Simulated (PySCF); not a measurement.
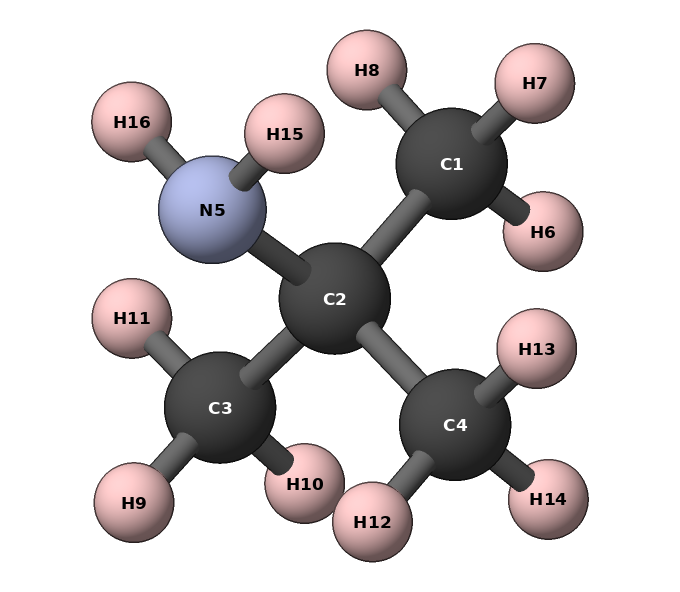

The computed structure is the end point of a PBE0-D3(BJ)/def2-SVP optimisation. No frequency run is at hand to confirm it as a minimum. Properties computed with GIAO PBE0/pcSseg-1 NMR shielding, non-relativistic, gas phase (PySCF 2.14.0). Principal shieldings σ11 ≤ σ22 ≤ σ33, span Ω = σ33 − σ11, skew κ = 3(σiso − σ22)/Ω.

Give the shielding tensors of the N atoms.

| atom | σ11 | σ22 | σ33 | σiso | Ω | κ |
| --- | --- | --- | --- | --- | --- | --- |
| N5 | 155.1 | 184.4 | 234.3 | 191.3 | 79.1 | 0.26 |

Shieldings and span in ppm.

Timing: the PBE0/pcSseg-1 NMR shielding run behind this (16 atoms in its input) took 9.6 s of wall time on one thread (processor not recorded).
